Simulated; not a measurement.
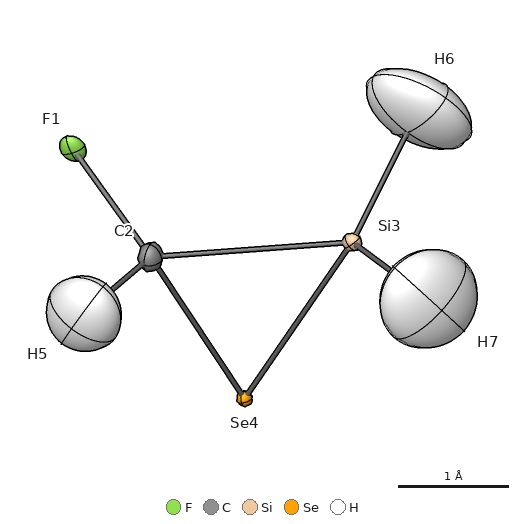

Displacement ellipsoids at the 50 % level, enlarged 2 times, from the internal vibrations of the free molecule (harmonic, no overall translation or rotation; no half-axis is drawn under 0.075 Å). Vibrations computed with RKS PBE0-D4/def2-TZVP. Temperature: 0 K (zero-point motion alone).

List U_eq and the three principal root-mean-square amplitudes for each kind of atom.

```json
{"atom": "F1", "U_eq (Å²)": "0.0013", "rms amplitudes (Å)": "0.017, 0.039, 0.046"}
{"atom": "C2", "U_eq (Å²)": "0.0018", "rms amplitudes (Å)": "0.037, 0.043, 0.048"}
{"atom": "Si3", "U_eq (Å²)": "0.00067", "rms amplitudes (Å)": "0.013, 0.029, 0.032"}
{"atom": "Se4", "U_eq (Å²)": "0.00014", "rms amplitudes (Å)": "0.004, 0.010, 0.017"}
{"atom": "H5", "U_eq (Å²)": "0.0130", "rms amplitudes (Å)": "0.081, 0.117, 0.138"}
{"atom": "H6", "U_eq (Å²)": "0.0206", "rms amplitudes (Å)": "0.086, 0.155, 0.174"}
{"atom": "H7", "U_eq (Å²)": "0.0196", "rms amplitudes (Å)": "0.088, 0.152, 0.167"}
```

Run time: the PBE0-D4/def2-TZVP vibrational analysis behind this (7 atoms in its input) took 1.7 min of wall time on 2 threads of AMD EPYC 7B13. The command was `dft run in.yaml --threads 2 --pin off --events-out ev --progress --plain --max-ram 4352MiB`. The host was shared with other jobs. The program was a development build.
